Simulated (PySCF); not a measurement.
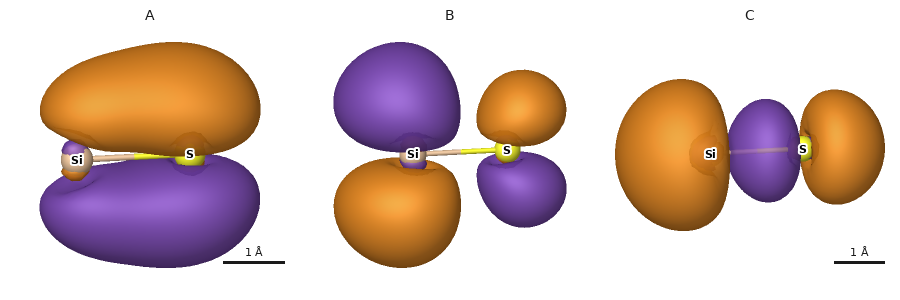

SiS. Three frontier orbitals, each drawn at the value that holds 80 % of its norm (orange and purple are the two phases), in no order; of a degenerate pair one member is drawn.

The calculation used PySCF, PBE0/def2-TZVP, non-relativistic Hamiltonian with scalar-relativistic core potentials where named, at a bond length of 1.935 Å.

### Name the orbitals and rank them from lowest to highest energy.

Orbital A: π, occupied, −8.23 eV; mainly on S (75 %).
Orbital C: σ, occupied, −8.04 eV; shared between the atoms (Si 60 %, S 40 %).
Orbital B: π, empty, −2.34 eV; mainly on Si (80 %).
